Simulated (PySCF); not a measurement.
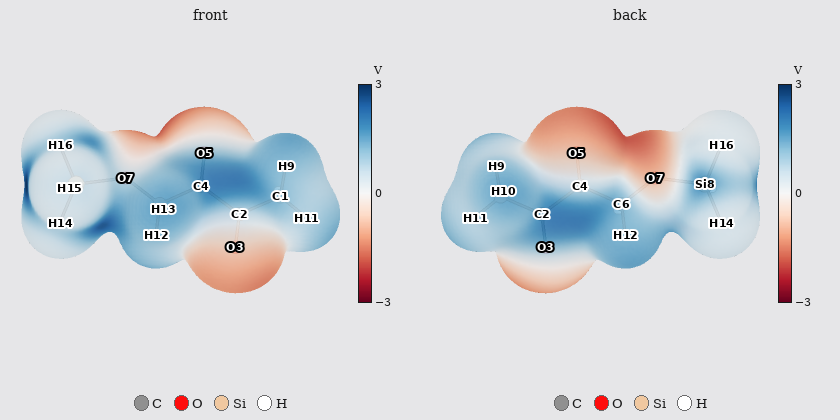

C₄H₈O₃Si (SMILES CC(=O)C(=O)CO[SiH3]). The molecular electrostatic potential painted on the density surface at 0.004 e/bohr³, seen from the front and from behind; the colour scale runs from red (negative) to blue (positive).

Geometry: GFN2-xTB.

Theory: CAM-B3LYP/def2-SVPD, SCF density, gas phase in PySCF.

Input

```
{"job": {"kind": "uv", "xc": "CAM-B3LYP", "basis": "def2-SVPD", "nstates": 8, "ntriplets": 3}, "charge": 0, "multiplicity": 1}
C      3.089625     0.615258     0.328147
C      1.879150     0.128407    -0.398514
O      1.876348    -0.331937    -1.512605
C      0.570530     0.260278     0.411120
O      0.559581     0.718219     1.522101
C     -0.642003    -0.239447    -0.338715
O     -1.794519    -0.109260     0.410885
Si    -3.324492    -0.500010     0.034672
H      3.196184     0.056826     1.256408
H      2.943635     1.659038     0.600257
H      3.979265     0.503041    -0.284707
H     -0.707203     0.324730    -1.280283
H     -0.455566    -1.287796    -0.613329
H     -3.769376     0.235173    -1.153798
H     -3.434918    -1.932605    -0.258732
H     -3.973838    -0.090971     1.265682
```

Command:

```sh
OMP_NUM_THREADS=1 python probes_run.py task.json out
```

Describe the electrostatic potential map.

The most negative region (about −1.9 V) lies over O5 and O7, the most positive (about +2.7 V) over Si8.

How polar is the molecule by this calculation?

Its dipole moment is 0.77 D.

The TDDFT CAM-B3LYP/def2-SVPD run behind this (16 atoms in its input) took 2.1 min of wall time on one thread of Arm Neoverse N1, with a peak memory of 1.1 GiB. The host was shared, so the time is rough.
